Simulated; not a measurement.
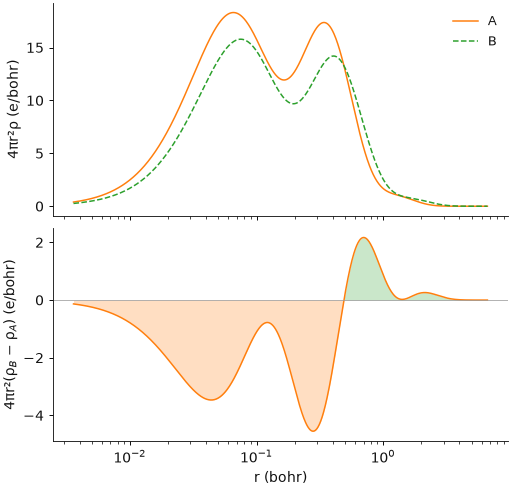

Two nuclei with the same 11 electrons, [Ne] 3s1 (high spin), were computed: Si³⁺; S⁵⁺. The calculation used the in-house radial solver at this level: scalar-relativistic Kohn-Sham, LDA (Slater exchange, VWN5 correlation), spin-polarised, spherical densities, finite nucleus.

The plot shows both radial densities and the radial density of run B less that of run A; on the logarithmic r axis, areas aren't charges.

> Assign A and B and describe the change of the density.

A is S⁵⁺; B is Si³⁺. B holds 1.2 electrons more than A where the difference is positive (most at r = 0.70 bohr) and 1.2 electrons fewer where it is negative (most at r = 0.28 bohr), with no net change. The larger nuclear charge draws every shell in.

Run times: of two timed runs behind this, the shorter needed 3.2 s of wall time and the longer 3.4 s, on one thread (processor not recorded).
